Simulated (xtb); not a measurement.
# TiH2SOF2: geometry relaxation (part 1 of 3)

- system: TiH2SOF2, SMILES [OH][Ti]([F])([F])[SH]
- method: GFN-FF (xtb 6.7.1)

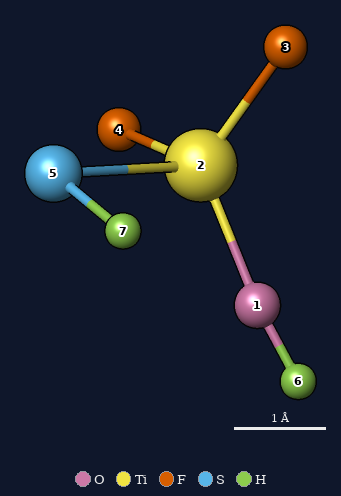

The structure as given in the input (ball-and-stick view, seen at a tilt; atoms are numbered from 1 in the order of the input). Sticks mark near contacts. Bond lengths as drawn: F–Ti 1.70 to 1.71 Å, H–O 0.96 Å, H–S 1.34 Å, O–Ti 1.68 Å and S–Ti 2.30 Å.

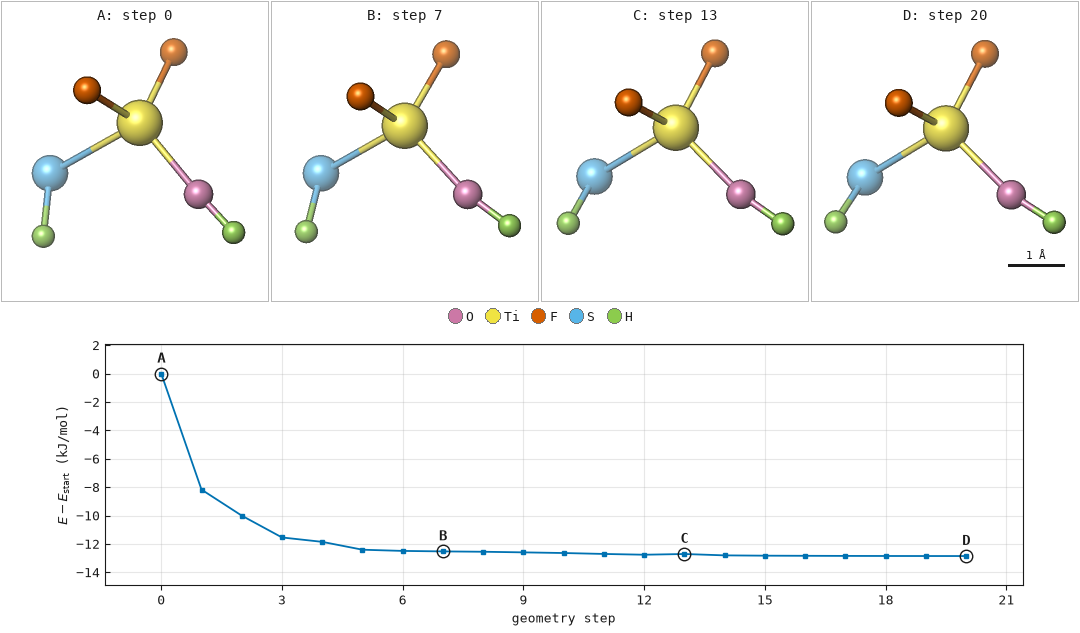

Frames of the relaxation (ball-and-stick view, seen at a tilt) above the curves, on which the letters mark them (steps are counted from 0).

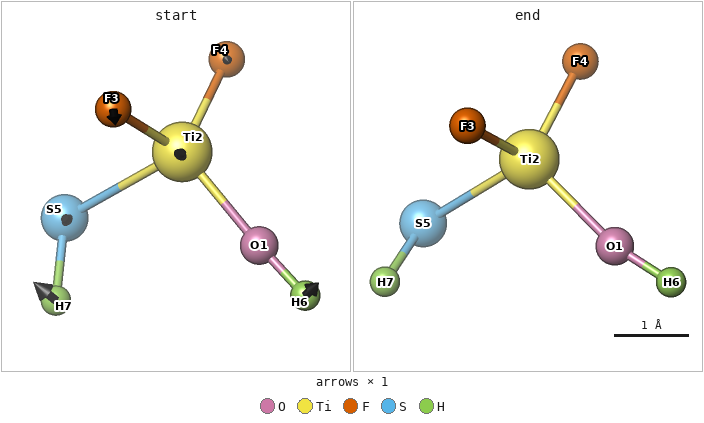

Before (left) and after (right) the relaxation, at one scale (ball-and-stick view, seen at a tilt). The black arrows give the displacements, at true length. The atom that moves furthest after the best rigid fit is H7 (0.42 Å). Largest moves by element: H 0.42 Å, F 0.23 Å, Ti 0.18 Å, S 0.16 Å, O 0.05 Å. Among the contacts that change: Ti2–S5 2.298 → 2.167 Å, O1–Ti2 1.676 → 1.710 Å, Ti2–F4 1.710 → 1.692 Å, Ti2–F3 1.705 → 1.689 Å. Among the angles that change: O1–Ti2–F3 120.3° → 110.7°, Ti2–O1–H6 173.4° → 166.1°, F4–Ti2–S5 101.7° → 108.5°. Over 20 geometry steps the energy falls by 12.8 kJ/mol. (Atoms are counted from 1 in the order of the input.)

The input that produced these results follows, with the program's output.

**Input (geom.xyz)**
```
7

O     -1.38561000    -0.64583000    -0.87094000
Ti     0.01198000    -0.65115000     0.05417000
F      0.01933000     0.05800000     1.60413000
F      0.89854000    -2.11327000     0.01385000
S      1.39919000     0.76846000    -1.10386000
H     -2.23899000    -0.66683000    -1.30707000
H      0.45761000     1.70704000    -1.28629000
```

**File .CHRG**
```
0
```

**File .UHF**
```
0
```

Run as:
```bash
xtb geom.xyz --gff --opt tight | tee out.txt
```

**The program's output**
```
* xtb version 6.7.1
   ID    Z sym.   atoms
    1    8 O      1
    2   22 Ti     2
    3    9 F      3, 4
    4   16 S      5
    5    1 H      6, 7

           -------------------------------------------------
          |                Calculation Setup                |
           -------------------------------------------------

          program call               : xtb geom.xyz --gff --opt tight
          coordinate file            : geom.xyz
          omp threads                :                     1

          charge from .CHRG file: 0

          ==================== Thresholds ====================
          CN  :   150.00000
          rep :   500.00000
          disp:  2500.00000
          HB1 :   250.00000
          HB2 :   450.00000

          Pauling EN used:
          Z : 1  EN :  2.20
          Z : 8  EN :  3.44
          Z : 9  EN :  3.98
          Z :16  EN :  2.58
          Z :22  EN :  1.54
          electric field strengths (au): 0.000

           -------------------------------------------------
          |           Force Field Initialization            |
           -------------------------------------------------

          distances ...
          ----------------------------------------
          generating topology and atomic info file ...
          pair mat ...
          computing topology distances matrix with Floyd-Warshall algo ...
          making topology EEQ charges ...
          #fragments for EEQ constrain: 1
          ----------------------------------------
          generating topology and atomic info file ...
          pair mat ...
          computing topology distances matrix with Floyd-Warshall algo ...
          making topology EEQ charges ...
          #fragments for EEQ constrain: 1
          rings ...
          # BATM   14
          # H in HB   2

  atom   neighbors  erfCN metchar sp-hybrid imet pi  qest     coordinates
    1  O       2    1.92   0.00         3    0    0  -0.389   -2.618423   -1.220442   -1.645838
    2  Ti      4    3.50   0.01         3    2    0   0.427    0.022639   -1.230495    0.102366
    3  F       1    0.98   0.00         0    0    0  -0.212    0.036528    0.109604    3.031366
    4  F       1    0.98   0.00         0    0    0  -0.212    1.697995   -3.993502    0.026173
    5  S       2    1.91   0.00         3    0    0  -0.015    2.644086    1.452179   -2.085993
    6  H       1    0.98   0.00         0    0    0   0.283   -4.231078   -1.260126   -2.470004
    7  H       1    0.98   0.00         0    0    0   0.118    0.864758    3.225838   -2.430736

          #atoms :   7
          #bonds :   6
          #angl  :   8
          #tors  :   3
          #nmol  :   1
          #optfrag :   1
           -------------------------------------------------
          |                   G F N - F F                   |
          |          A general generic force-field          |
          |                  Version 1.0.3                  |
           -------------------------------------------------
          Number of HB bonds (bound hydrogen)     36
          Number of HB bonds (unbound hydrogen)   36
          Number of XB bonds                      0

 E+G (total)                   0 d,  0 h,  0 min,  0.000 sec
 distance/D3 list               ...        0 min,  0.000 sec (  0.961%)
 non bonded repulsion           ...        0 min,  0.000 sec ( 13.679%)
 dCN                            ...        0 min,  0.000 sec (  3.574%)
 EEQ energy and q               ...        0 min,  0.000 sec (  7.613%)
 D3                             ...        0 min,  0.000 sec ( 12.278%)
 EEQ gradient                   ...        0 min,  0.000 sec (  6.849%)
 bonds                          ...        0 min,  0.000 sec (  8.112%)
 bend and torsion               ...        0 min,  0.000 sec ( 12.732%)
 bonded ATM                     ...        0 min,  0.000 sec (  4.755%)
 HB/XB (incl list setup)        ...        0 min,  0.000 sec ( 23.198%)

         :::::::::::::::::::::::::::::::::::::::::::::::::::::
         ::                     SUMMARY                     ::
         :::::::::::::::::::::::::::::::::::::::::::::::::::::
         :: total energy              -0.887724783073 Eh    ::
         :: gradient norm              0.035495335311 Eh/a0 ::
         ::.................................................::
         :: bond energy               -0.738905725237 Eh    ::
         :: angle energy               0.003147194130 Eh    ::
         :: torsion energy             0.000048439398 Eh    ::
         :: repulsion energy           0.022446093573 Eh    ::
         :: electrostat energy        -0.171587538092 Eh    ::
         :: dispersion energy         -0.002872639896 Eh    ::
         :: HB energy                 -0.000000004599 Eh    ::
         :: XB energy                  0.000000000000 Eh    ::
         :: bonded atm energy         -0.000000602349 Eh    ::
         :: external energy            0.000000000000 Eh    ::
         :: add. restraining           0.000000000000 Eh    ::
         :: total charge               0.000000000000 e     ::
         :::::::::::::::::::::::::::::::::::::::::::::::::::::

      -----------------------------------------------------------
     |                   =====================                   |
     |                        A N C O P T                        |
     |                   =====================                   |
     |               Approximate Normal Coordinate               |
     |                Rational Function Optimizer                |
      -----------------------------------------------------------
      -----------------------------------------------------------
     |                   =====================                   |
     |                        A N C O P T                        |
     |                   =====================                   |
     |               Approximate Normal Coordinate               |
     |                Rational Function Optimizer                |
      -----------------------------------------------------------

          ...................................................
          :                      SETUP                      :
          :.................................................:
          :   optimization level             tight          :
          :   max. optcycles                   200          :
          :   ANC micro-cycles                  20          :
          :   degrees of freedom                15          :
          :.................................................:
          :   RF solver                   davidson          :
          :   write xtbopt.log                true          :
          :   linear?                        false          :
          :   energy convergence         0.1000000E-05 Eh   :
          :   grad. convergence          0.8000000E-03 Eh/α :
          :   maxmium RF displ.          1.0000000          :
          :   Hlow (freq-cutoff)         0.1000000E-01      :
          :   Hmax (freq-cutoff)         5.0000000          :
          :   S6 in model hess.         20.0000000          :
          ...................................................

generating ANC from exact Hessian ...
Using GFN-FF Lindh-Hessian
 Shifting diagonal of input Hessian by    9.7128849325611669E-003
 Lowest  eigenvalues of input Hessian
    0.000000    0.000000    0.000000    0.000000    0.000000    0.000000
    0.010000    0.011816    0.015006    0.020332    0.021421    0.056290
    0.147742    0.197627    0.233324    0.551350    0.865473    0.902611
 Highest eigenvalues
    0.551350    0.865473    0.902611    1.241081    1.686716    2.243620

........................................................................
.............................. CYCLE    1 ..............................
........................................................................
     iter. time                 ...        0 min,  0.000 sec
 * total energy  :    -0.8877248 Eh     change        0.0000000E+00 Eh
   gradient norm :     0.0354949 Eh/α   predicted     0.0000000E+00 (   0.00%)
   displ. norm   :     0.2091368 α      lambda       -0.5559284E-02
   maximum displ.:     0.1604621 α      in ANC's #7, #3, #6, ...

........................................................................
.............................. CYCLE    2 ..............................
........................................................................
     iter. time                 ...        0 min,  0.000 sec
 * total energy  :    -0.8908356 Eh     change       -0.3110813E-02 Eh
   gradient norm :     0.0142403 Eh/α   predicted    -0.2901220E-02 (  -6.74%)
   displ. norm   :     0.1300053 α      lambda       -0.8913123E-03
   maximum displ.:     0.0910349 α      in ANC's #6, #2, #7, ...

........................................................................
.............................. CYCLE    3 ..............................
........................................................................
     iter. time                 ...        0 min,  0.000 sec
 * total energy  :    -0.8915341 Eh     change       -0.6984866E-03 Eh
   gradient norm :     0.0140487 Eh/α   predicted    -0.4531873E-03 ( -35.12%)
   displ. norm   :     0.2180268 α      lambda       -0.1090945E-02
   maximum displ.:     0.1779560 α      in ANC's #6, #1, #7, ...

........................................................................
.............................. CYCLE    4 ..............................
........................................................................
     iter. time                 ...        0 min,  0.000 sec
 * total energy  :    -0.8921194 Eh     change       -0.5853422E-03 Eh
   gradient norm :     0.0096599 Eh/α   predicted    -0.5714023E-03 (  -2.38%)
   displ. norm   :     0.0631541 α      lambda       -0.1387062E-03
   maximum displ.:     0.0355159 α      in ANC's #1, #2, #3, ...

........................................................................
.............................. CYCLE    5 ..............................
........................................................................
     iter. time                 ...        0 min,  0.000 sec
 * total energy  :    -0.8922376 Eh     change       -0.1181736E-03 Eh
   gradient norm :     0.0082287 Eh/α   predicted    -0.6963065E-04 ( -41.08%)
   displ. norm   :     0.1710866 α      lambda       -0.3536110E-03
   maximum displ.:     0.1159128 α      in ANC's #1, #3, #2, ...

........................................................................
.............................. CYCLE    6 ..............................
........................................................................
     iter. time                 ...        0 min,  0.000 sec
 * total energy  :    -0.8924486 Eh     change       -0.2109976E-03 Eh
   gradient norm :     0.0024041 Eh/α   predicted    -0.1819797E-03 ( -13.75%)
   displ. norm   :     0.0652228 α      lambda       -0.5148243E-04
   maximum displ.:     0.0549502 α      in ANC's #1, #2, #8, ...

........................................................................
.............................. CYCLE    7 ..............................
........................................................................
     iter. time                 ...        0 min,  0.000 sec
 * total energy  :    -0.8924807 Eh     change       -0.3212895E-04 Eh
   gradient norm :     0.0024379 Eh/α   predicted    -0.2584993E-04 ( -19.54%)
   displ. norm   :     0.0401659 α      lambda       -0.2425418E-04
   maximum displ.:     0.0329426 α      in ANC's #1, #2, #3, ...

........................................................................
.............................. CYCLE    8 ..............................
........................................................................
     iter. time                 ...        0 min,  0.000 sec
 * total energy  :    -0.8924938 Eh     change       -0.1303980E-04 Eh
   gradient norm :     0.0025975 Eh/α   predicted    -0.1214566E-04 (  -6.86%)
   displ. norm   :     0.0279453 α      lambda       -0.1262098E-04
   maximum displ.:     0.0194409 α      in ANC's #1, #3, #12, ...

........................................................................
.............................. CYCLE    9 ..............................
........................................................................
     iter. time                 ...        0 min,  0.000 sec
 * total energy  :    -0.8925032 Eh     change       -0.9419678E-05 Eh
   gradient norm :     0.0018083 Eh/α   predicted    -0.6313385E-05 ( -32.98%)
   displ. norm   :     0.0707811 α      lambda       -0.1681595E-04
   maximum displ.:     0.0559040 α      in ANC's #1, #3, #2, ...

........................................................................
.............................. CYCLE   10 ..............................
........................................................................
     iter. time                 ...        0 min,  0.000 sec
 * total energy  :    -0.8925197 Eh     change       -0.1655027E-04 Eh
   gradient norm :     0.0013251 Eh/α   predicted    -0.8424871E-05 ( -49.10%)
   displ. norm   :     0.0699281 α      lambda       -0.1423977E-04
   maximum displ.:     0.0631706 α      in ANC's #1, #4, #12, ...
```

Run time: the xtb run behind this (7 atoms in its input) took 0.02 s of wall time on one thread of Intel Xeon 6975P-C (Granite Rapids). The host was shared with other jobs, which can slow a run.
